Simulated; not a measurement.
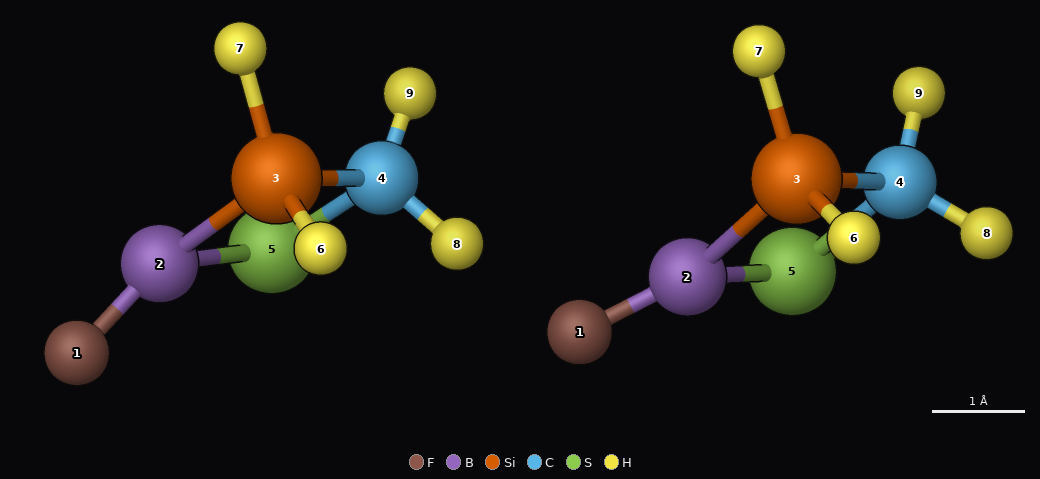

Two geometries of CH$_{4}$BFSSi (coarse preliminary run), drawn at one scale. One is the start of a relaxation, the other its converged end. A ball-and-stick model, seen from a free direction.

Method: RKS PBE-D4/def2-SVP. (force threshold 0.03 eV/Å; at most 200 steps)

Question: Which geometry has the lower energy?

Answer: The right one is the relaxed one. The start comes from a force field. The energy falls by 88.9 kJ/mol in 6 geometry steps. The largest force component goes from 3 to 0.0079 eV/Å. The atom that moves furthest after the best rigid fit is F1 (0.47 Å). By element the largest moves are F 0.47 Å, H 0.27 Å, S 0.26 Å, B 0.17 Å, Si 0.15 Å, C 0.06 Å. Near-neighbour distances that change, for instance: Si3–C4 1.808 → 1.933 Å, B2–S5 1.941 → 1.819 Å, B2–Si3 1.922 → 2.021 Å, C4–H9 1.026 → 1.108 Å. Bond angles that change, for instance: F1–B2–Si3 129.5° → 140.8°, B2–Si3–C4 89.6° → 81.1°, F1–B2–S5 132.3° → 124.9°.

The run behind this (9 atoms in its input) took 8 s of wall time on 4 threads of Arm Neoverse V2. The command was `dft run in.yaml --threads 4 --pin off --events-out ev --progress --plain --max-ram 10444MiB`. The host was shared, so the time is rough. The program was a development build.
